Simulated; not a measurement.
# BH9N2Si: the cost of one run

Method: RKS CAM-B3LYP/6-31G*.

## Step 1: The system as given

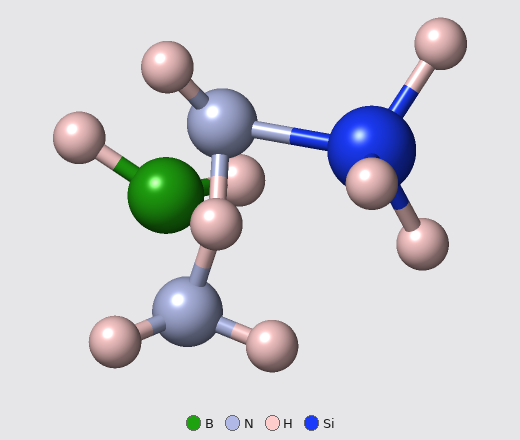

Start, viewed from a free direction; boron green, nitrogen light blue, hydrogen pink, silicon blue.

Coordinates:

```xyz
13

B     0.0000    0.0000    0.0000
N     0.0000    0.0000    1.9000
H    -0.8770   -0.2713    2.4300
H     0.8770    0.2713    2.4300
H     1.0305    0.0000   -0.5950
H    -1.0305    0.0000   -0.5950
N    -0.2314    1.7403    0.5833
H    -1.1621    2.2275    0.4417
Si    1.1390    2.6160    1.4005
H     2.2258    1.6785    1.6680
H     1.6220    3.6846    0.5308
H     0.6700    3.1883    2.6591
H    -0.1499    1.1277    1.6091
```

## Step 2: Pulling towards end A

Springs on the bonds that form and break draw the guess towards this end; the thresholds are loose.

input.yaml reads:

```yaml
crystal:
  periodic: [false, false, false]
  atoms:
    - { symbol: B, position_ang: [0.0, 0.0, 0.0] }
    - { symbol: "N", position_ang: [0.0, 0.0, 1.9] }
    - { symbol: H, position_ang: [-0.877, -0.2713, 2.43] }
    - { symbol: H, position_ang: [0.877, 0.2713, 2.43] }
    - { symbol: H, position_ang: [1.0305, 0.0, -0.595] }
    - { symbol: H, position_ang: [-1.0305, 0.0, -0.595] }
    - { symbol: "N", position_ang: [-0.2314, 1.7403, 0.5833] }
    - { symbol: H, position_ang: [-1.1621, 2.2275, 0.4417] }
    - { symbol: Si, position_ang: [1.139, 2.616, 1.4005] }
    - { symbol: H, position_ang: [2.2258, 1.6785, 1.668] }
    - { symbol: H, position_ang: [1.622, 3.6846, 0.5308] }
    - { symbol: H, position_ang: [0.67, 3.1883, 2.6591] }
    - { symbol: H, position_ang: [-0.1499, 1.1277, 1.6091] }
basis:
  gaussian: { orbitals: "6-31G*" }
hamiltonian:
  xc: cam_b3lyp
relax:
  f_tol: 0.15
  max_steps: 25
  restrain:
    - { distance: [0, 6], at: 2.75, k: 30.0 }
    - { distance: [12, 1], at: 2.26, k: 30.0 }
    - { distance: [0, 1], at: 1.55, k: 30.0 }
    - { distance: [12, 6], at: 1.06, k: 30.0 }
```

The run is started by

```bash
dft run input.yaml --threads 2 --pin off --max-ram 3072MiB --backend cpu --events-out ev --progress --plain --runs-dir out
```

Q: Estimate wall time and peak memory on 2 threads of Arm Neoverse V1, shared host.

About 42 s, with a peak of 0.2 GiB.
